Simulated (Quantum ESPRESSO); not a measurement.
# Band structure of GeI₂

A single layer of GeI₂ with a hexagonal cell, 3.5 Å from its lowest to its highest nuclei, a = 4.288 Å in the plane. These bands were computed with PBE in Quantum ESPRESSO (a plane-wave cutoff of 952 eV). Dots are the computed points. Zero is the top of the valence band.

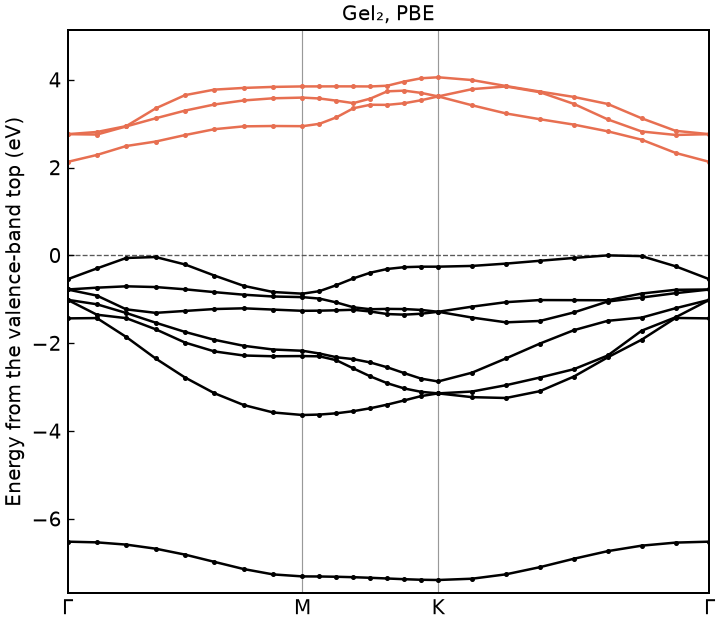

## Exercises

1. Where on the path is the highest filled state?
2. Where is the bottom of the conduction band?
3. Is the gap on this path direct, and how large is it?

## Answers

1. Between Γ and K (about 38 % of the way from Γ).
2. At Γ.
3. Indirect, 2.13 eV; the smallest vertical gap is 2.55 eV.

PBE as a rule gives too small a gap, so the measured one is probably larger. Spin–orbit coupling is left out.

Measured cost of this study's runs, whether or not they are used above (Quantum ESPRESSO's pw.x, PBE, GeI2, 3 atoms, cutoff 70 Ry), all on 4 MPI ranks of Arm Neoverse V1, shared host:

| run | k-mesh | wall time |
| --- | --- | --- |
| SCF | 9×9×1 | 22 s |
| bands at fixed density | – | 16 s |

Each time is that of one step. Some steps read the files of earlier runs, which need not all be listed here.

[This study's Quantum ESPRESSO runs used version 7.5.]
